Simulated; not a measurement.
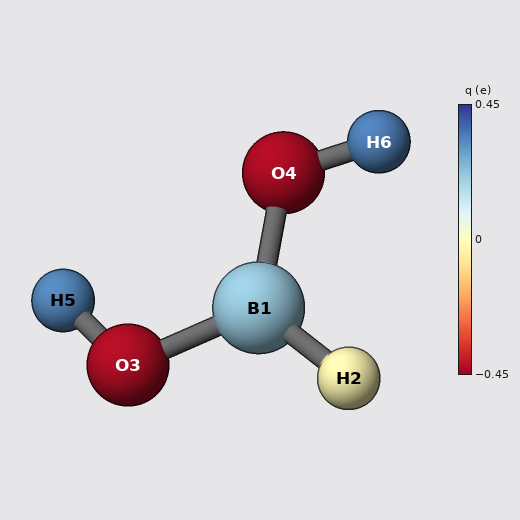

Atoms are coloured by their Mulliken charges. Computed geometry: PBE0-D4/def2-TZVP optimisation. Method: RKS PBE0-D4/def2-TZVP.

Which atom carries the highest charge (most positive or least negative)?

Answer. H6 (0.34 e).

And the lowest?

Answer. O3, O4 (−0.42 e).

List the Mulliken charges.

```json
{"atom": "B1", "value (e)": "0.20"}
{"atom": "H2", "value (e)": "−0.02"}
{"atom": "O3", "value (e)": "−0.42"}
{"atom": "O4", "value (e)": "−0.42"}
{"atom": "H5", "value (e)": "0.33"}
{"atom": "H6", "value (e)": "0.34"}
```

Mulliken values depend strongly on the basis set and can even reverse the polarity of a bond.

A run of the PBE0-D4/def2-TZVP vibrational analysis behind this (6 atoms in its input) took 16 s on 4 threads of Arm Neoverse V1. The host was shared, and the program was a development build.
